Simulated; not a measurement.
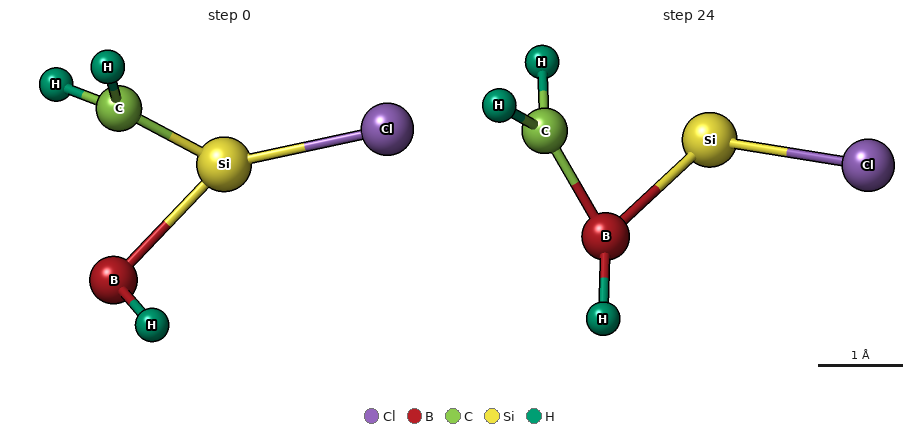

The structure of CH3BClSi (charge −1) before (left) and after (right) a relaxation, at one scale.

The picture is a ball-and-stick view, seen at a tilt.



These are results of RKS PBE-D4/def2-SVPD, not measurements. (force threshold 0.03 eV/Å; at most 250 steps)

Question: Describe what moved and what it gained.

Answer: An H atom moves most after the best rigid fit: 0.94 Å. By element the largest moves are H 0.94 Å, Si 0.82 Å, B 0.81 Å, Cl 0.53 Å, C 0.49 Å. Some distances before and after: C–Si 1.489 → 2.300 Å, B–C 2.156 → 1.481 Å, Cl–Si 2.130 → 2.297 Å, B–H 1.150 → 1.218 Å. New bonds form, among them: B–C (2.16 → 1.48 Å). Bonds break, among them: C–Si (1.49 → 2.30 Å). Among the angles between lasting bonds that change: Si–B–H 88.6° → 141.5°, Cl–Si–B 144.3° → 100.8°, H–C–H 112.4° → 109.6°. Among other motions, groups turn about B–Si by about 55°. After 24 geometry steps the energy has fallen by 108.1 kcal/mol. The largest force component goes from 12 to 0.023 eV/Å. The run took 71 s on 2 threads of Intel Xeon Platinum 8259CL @ 2.50GHz (shared host).
